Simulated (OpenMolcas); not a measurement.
## SiHCl2O (SMILES [O][SiH](Cl)Cl): the dipole moment, rung by rung

The species is SiHCl2O (5 atoms), meant as a doublet with charge 0. SMILES: `[O][SiH](Cl)Cl`. The coordinates come from a PBE0-D4/def2-TZVP relaxation.

Quantity: the dipole moment, in D. The values are calculated.

```tsv
level	kind	program	value (D)	CPU time
UHF/6-311+G**	Hartree–Fock	OpenMolcas	1.21	41 s
UBLYP/6-311+G**	GGA	OpenMolcas	1.53	94 s
UPBE/6-311+G**	GGA	OpenMolcas	1.51	95 s
UM06-L/6-311+G**	meta-GGA	OpenMolcas	1.29	2.1 min
UTPSS/6-311+G**	meta-GGA	OpenMolcas	1.36	2.5 min
UBHLYP/6-311+G**	global hybrid	OpenMolcas	1.25	2.4 min
UM06-2X/6-311+G**	hybrid meta-GGA	OpenMolcas	1.29	2.8 min
UPBE0/6-311+G**	global hybrid	OpenMolcas	1.29	87 s
```

The values span 1.21 to 1.53 D. Magnitudes only. CPU times are rough (shared hosts).

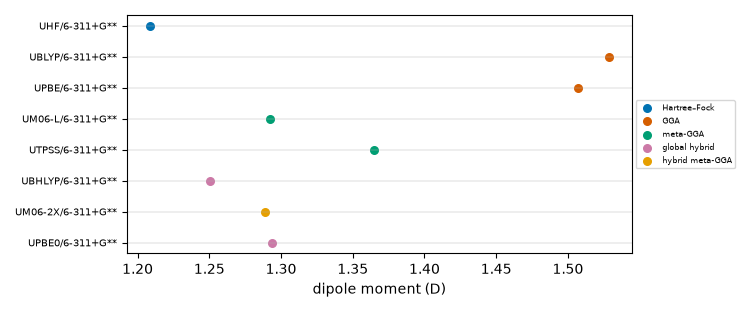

The values of the table, level by level.

Hardware used for the timed runs behind this: one thread of AMD EPYC 7R43 (Zen 3). The machines were shared with other jobs.
